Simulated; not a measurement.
# Simulated scanning tunnelling microscopy of Rh(332)

Constant-current images of Rh(332), simulated with LDA, 22 × 6 k-points in the plane, at a sample bias of −1.5 V and +1.5 V. Heights count from the topmost atom.

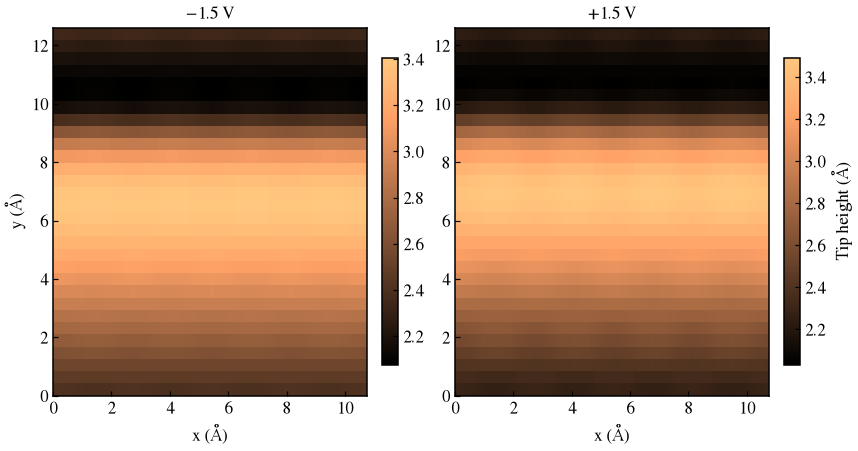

At −1.5 V, where electrons tunnel out of filled states of the sample, the tip stands highest along rows of Rh atoms, the edges of this face's steps, and its height varies by 1.33 Å. At +1.5 V, where electrons tunnel into empty states of the sample, the tip stands highest along rows of Rh atoms, the edges of this face's steps, and its height varies by 1.46 Å. Both polarities show the maximum at the same kind of site. The images rest on the density of states at the tip's centre (Tersoff–Hamann), without a real tip's shape or forces.

Cost of the run (SCF and DOS, LDA, Rh, 23 atoms, k-mesh 22×6×1, cutoff 420 eV): 25 min of wall time on 4 threads of Arm Neoverse V1, shared host.
